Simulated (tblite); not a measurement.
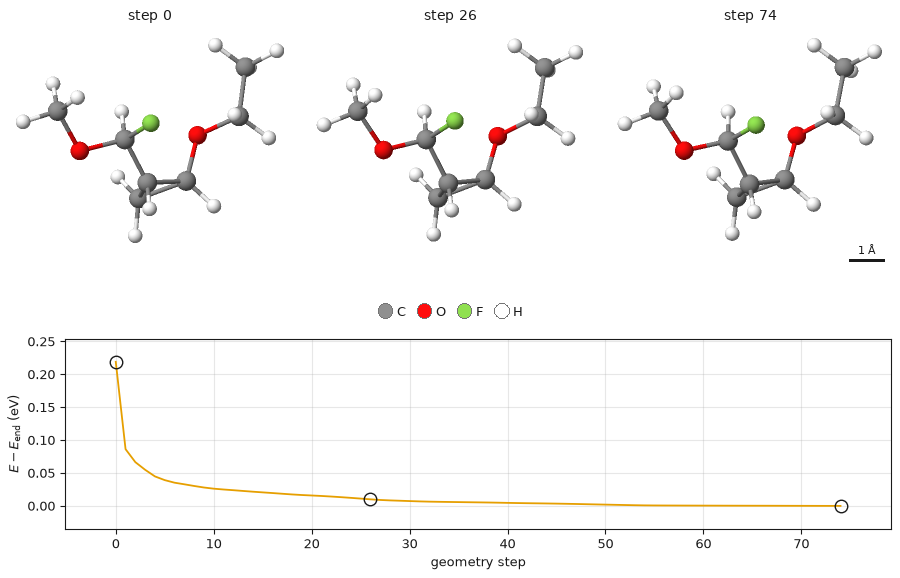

Frames of a relaxation of C7H13FO2, marked on the history of the run. The picture is a ball-and-stick view, seen at a tilt.

The calculation used GFN2-xTB geometry optimisation, gas phase (tblite). 

Question: Describe the path.

Answer: After 74 geometry steps the energy has fallen by 0.219 eV. The largest moves after the best rigid fit, 0.22 Å, are those of H atoms. By element the largest moves are H 0.22 Å, F 0.19 Å, O 0.14 Å, C 0.14 Å. Among the contacts that change: C–O 1.450 → 1.385 Å, C–O 1.428 → 1.371 Å, C–F 1.365 → 1.400 Å, C–H 1.083 → 1.101 Å. Among the angles between lasting bonds that change: O–C–H 118.0° → 113.7°, O–C–C 113.6° → 117.7°, F–C–H 108.6° → 104.5°. From step 0 to 26: the F atom moves most (0.13 Å), energy −0.209 eV. From step 26 to 74: the F atom moves most (0.17 Å), energy −0.010 eV.

```json
{"step": "0", "E − E(0), eV": "0.0000"}
{"step": "1", "E − E(0), eV": "-0.1328"}
{"step": "2", "E − E(0), eV": "-0.1526"}
{"step": "3", "E − E(0), eV": "-0.1642"}
{"step": "4", "E − E(0), eV": "-0.1742"}
{"step": "5", "E − E(0), eV": "-0.1799"}
{"step": "6", "E − E(0), eV": "-0.1838"}
{"step": "7", "E − E(0), eV": "-0.1862"}
{"step": "8", "E − E(0), eV": "-0.1888"}
{"step": "9", "E − E(0), eV": "-0.1911"}
{"step": "10", "E − E(0), eV": "-0.1929"}
{"step": "13", "E − E(0), eV": "-0.1963"}
{"step": "17", "E − E(0), eV": "-0.2006"}
{"step": "20", "E − E(0), eV": "-0.2032"}
{"step": "23", "E − E(0), eV": "-0.2058"}
{"step": "27", "E − E(0), eV": "-0.2100"}
{"step": "30", "E − E(0), eV": "-0.2117"}
{"step": "34", "E − E(0), eV": "-0.2131"}
{"step": "37", "E − E(0), eV": "-0.2137"}
{"step": "40", "E − E(0), eV": "-0.2145"}
{"step": "44", "E − E(0), eV": "-0.2154"}
{"step": "47", "E − E(0), eV": "-0.2162"}
{"step": "50", "E − E(0), eV": "-0.2171"}
{"step": "54", "E − E(0), eV": "-0.2183"}
{"step": "57", "E − E(0), eV": "-0.2185"}
{"step": "61", "E − E(0), eV": "-0.2187"}
{"step": "64", "E − E(0), eV": "-0.2188"}
{"step": "67", "E − E(0), eV": "-0.2188"}
{"step": "71", "E − E(0), eV": "-0.2190"}
{"step": "74", "E − E(0), eV": "-0.2191"}
```

The GFN2-xTB geometry optimisation behind this (23 atoms in its input) took 0.64 s of wall time on one thread of Arm Neoverse V1, with a peak memory of 0.18 GiB. The host was shared with other jobs, which can slow a run.
